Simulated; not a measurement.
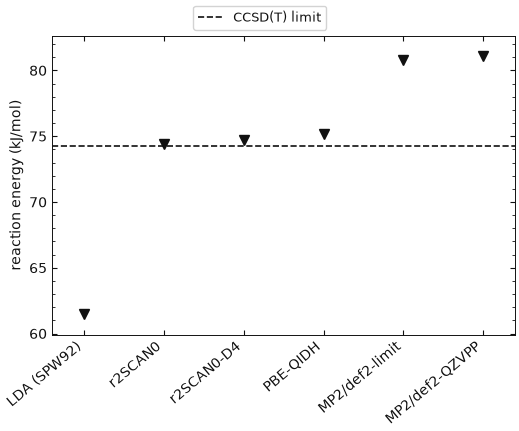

Electronic reaction energy of C₂H₉GeN (C[N](C)[GeH3]) + C₂H₆BCl (CB(C)Cl) → CH₆BClGe (C[B](Cl)[GeH3]) + C₃H₉N (CN(C)C) (SMILES in brackets) at several levels (functionals in def2-TZVPP unless a basis is named), isolated molecules at PBE0-D4 triple-zeta geometries, minima by their frequencies, no zero-point or thermal terms. The line is frozen-core CCSD(T) at the basis limit (MP2 extrapolated from triple and quadruple zeta, plus CCSD(T) less MP2 in a smaller set). PBE-QIDH holds a correlation term that converges slowly with the basis, so part of the distance to the limit is basis error. No dispersion term is added to r2SCAN0 and PBE-QIDH. The distance of MP2/def2-QZVPP to the limit includes basis error.

### Which level comes closest to the line (CCSD(T) limit), and which misses most?

Closest r2SCAN0 (74.4 kJ/mol), against 74.3 kJ/mol; farthest LDA (SPW92) (61.5 kJ/mol).

### What do zero-point energy and temperature add?

Zero-point change 3.8 kJ/mol; at 298.15 K and 1 bar the CCSD(T) limit plus thermal terms gives an enthalpy of reaction of 77.7 and a free energy of 76.9 kJ/mol (harmonic PBE0-D4 modes, ideal gas).

Note: no scalar relativity up to krypton; outer-core shells are correlated without core-valence functions, which makes the correlated values less sure.
